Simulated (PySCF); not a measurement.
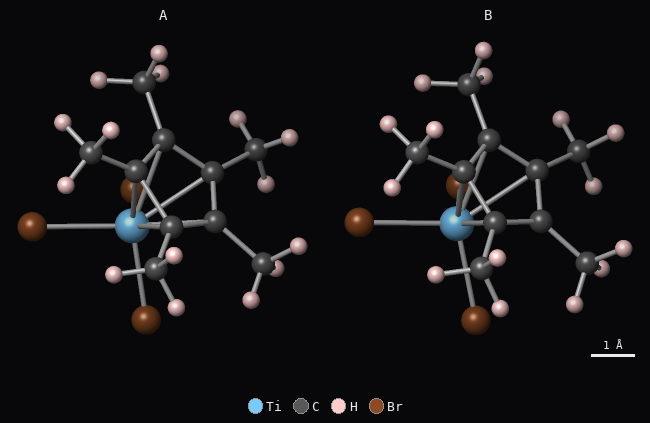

Two geometries of C₁₀H₁₅Br₃Ti, drawn at one scale. One is the start of a relaxation, the other its converged end. The picture is a ball-and-stick view, seen at a tilt.

Theory: PySCF, PBE0-D3(BJ)/def2-SVP geometry optimisation, gas phase. 

> Which geometry has the lower energy?

Structure B is the relaxed one. The start comes from GFN2-xTB. Its atoms were then displaced at random by about 0.03 Å. Over 11 geometry steps the energy falls by 162.6 kJ/mol. A Br atom moves most after the best rigid fit: 0.18 Å. Largest moves by element: Br 0.18 Å, H 0.13 Å, C 0.11 Å, Ti 0.10 Å. Near-neighbour distances that change, for instance: C–C 1.586 → 1.425 Å, C–H 1.000 → 1.103 Å, Br–Ti 2.471 → 2.370 Å, C–Ti 2.236 → 2.325 Å. Among the angles between lasting bonds that change: H–C–H 117.7° → 108.2°, C–C–C 135.3° → 126.7°, H–C–H 99.1° → 107.6°.

The PBE0-D3(BJ)/def2-SVP geometry optimisation behind this (29 atoms in its input) took 11 min of wall time on 2 threads of Intel Xeon 6975P-C, with a peak memory of 4.4 GiB. The host was shared, so the time is rough.
